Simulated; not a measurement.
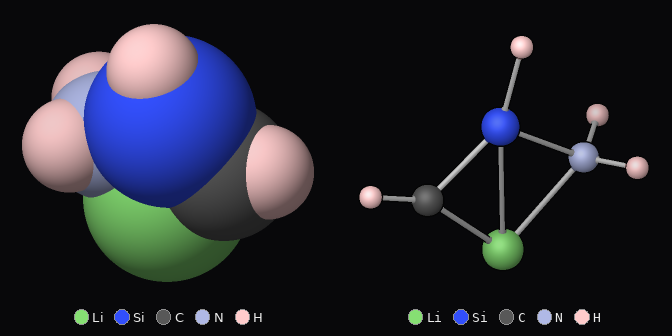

The same structure drawn twice, from different directions.

The computed structure is the end point of a PBE-D4/def2-SVP optimisation. No frequency run is at hand to confirm it as a minimum.

> Count the atoms of each element.

CH₄LiNSi, 8 atoms: 1 carbon, 4 hydrogen, 1 lithium, 1 nitrogen and 1 silicon.

> Count the bonded pairs by element.

2 N–H, 1 Li–Si, 1 C–H, 1 C–Si, 1 Si–H, 1 Li–N, 1 C–Li, 1 N–Si. Sticks follow a distance rule.

The run behind this (8 atoms in its input) took 19 s of wall time on 2 threads of Intel Xeon Platinum 8488C. The host was shared with other jobs. The program was a development build.
